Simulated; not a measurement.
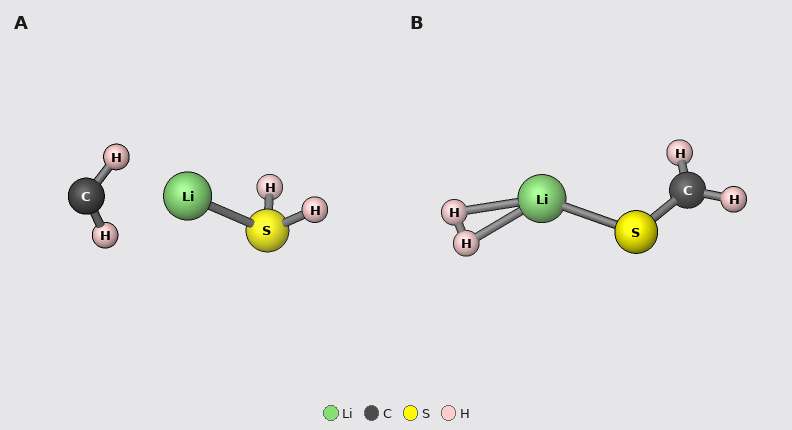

2 stationary structures of one formula. State: charge +1, singlet. Geometries: PBE0-D4/def2-TZVP. Electronic energies: PBE0-D4/def2-TZVP, without zero-point energy. No frequency run is at hand to confirm each as a minimum. Each is one conformer, not always the lowest.

Question: Which is lowest in energy, and by how much?

Answer: B is lowest (C1); A lies 3.514 eV above it.

Give E(B) − E(A) in eV at these levels too: B3LYP-D4/def2-TZVPP; PBE0-D4/def2-TZVPP; PBE0-D4/def2-TZVP; RHF-CCSD(T) (frozen core)/def2-TZVPP; ωB97M-V/def2-TZVPP; PBE-D4/def2-TZVPP; r2SCAN-D4/def2-TZVPP.

```json
{"level": "B3LYP-D4/def2-TZVPP", "E(B) − E(A) (eV)": "−3.399"}
{"level": "PBE0-D4/def2-TZVPP", "E(B) − E(A) (eV)": "−3.476"}
{"level": "PBE0-D4/def2-TZVP", "E(B) − E(A) (eV)": "−3.514"}
{"level": "RHF-CCSD(T) (frozen core)/def2-TZVPP", "E(B) − E(A) (eV)": "−3.286"}
{"level": "ωB97M-V/def2-TZVPP", "E(B) − E(A) (eV)": "−3.303"}
{"level": "PBE-D4/def2-TZVPP", "E(B) − E(A) (eV)": "−3.609"}
{"level": "r2SCAN-D4/def2-TZVPP", "E(B) − E(A) (eV)": "−3.562"}
```

Timing: 14 timed runs behind this (inputs of 7 atoms) needed 1.1 to 81 s of wall time each (median 2.4 s), on 2 threads of Arm Neoverse V2. The hosts were shared with other jobs. The program was a development build.
